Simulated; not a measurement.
# Electron bands of 2H-TaS₂ monolayer by spin

2H-TaS₂ monolayer; a = 3.335 Å in the plane. Calculated with the r²SCAN functional (a plane-wave cutoff of 500 eV and 18 × 18 × 1 k-points). The cell of 3 atoms carries a moment of 0.74 μB. Zero is the Fermi level, the same for both spins.

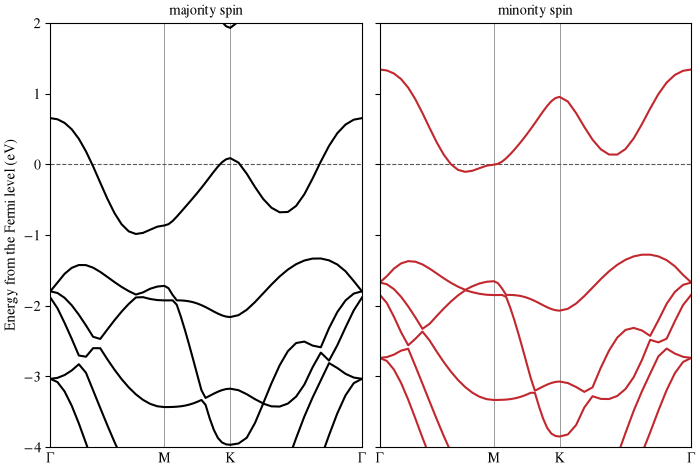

One majority band crosses the Fermi level. One minority band crosses the Fermi level. The bands are those of this one magnetic state; whether another order of the moments lies lower isn't tested here. Spin–orbit coupling is left out.

Cost of the run (SCF, bands and DOS, r2SCAN-D4, spin-polarised, TaS2, 3 atoms, k-mesh 18×18×1, cutoff 500 eV): 25 s of wall time on 4 threads of Intel Xeon Platinum 8559C (Emerald Rapids), shared host.
